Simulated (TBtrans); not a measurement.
# Electron transmission: C₅ chain between two Pt chains

The transmission of a C₅ chain between two Pt chains, at zero bias (PBE in SIESTA and TBtrans, DZP basis). The grey steps count the channels that the perfect lead has open at each energy, the most that could pass. Spin–orbit coupling is left out. Both spins are treated alike.

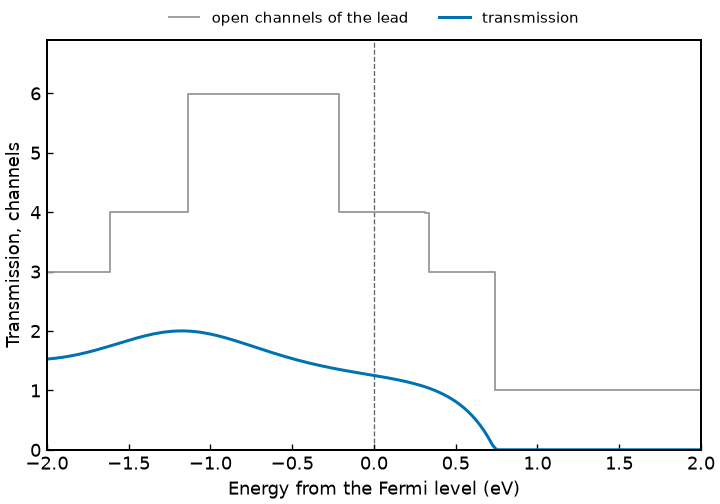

At the Fermi level the lead offers four channels for each spin, of which 1.25 get through. That makes a conductance of 1.25 G₀ (G₀ = 2e²/h). The leads are straight, evenly spaced chains, which a free chain of such atoms needn't be.

Values given without a source come from calculations.

Run time: 3.8 s on 2 MPI ranks of Intel Xeon Platinum 8375C at 2.90GHz (Ice Lake), shared host (TBtrans, transmission, PBE, Pt12C5, 17 atoms, k-mesh 1×1×2, basis DZP, transverse mesh 1×1). The earlier runs whose files it reads are not counted.
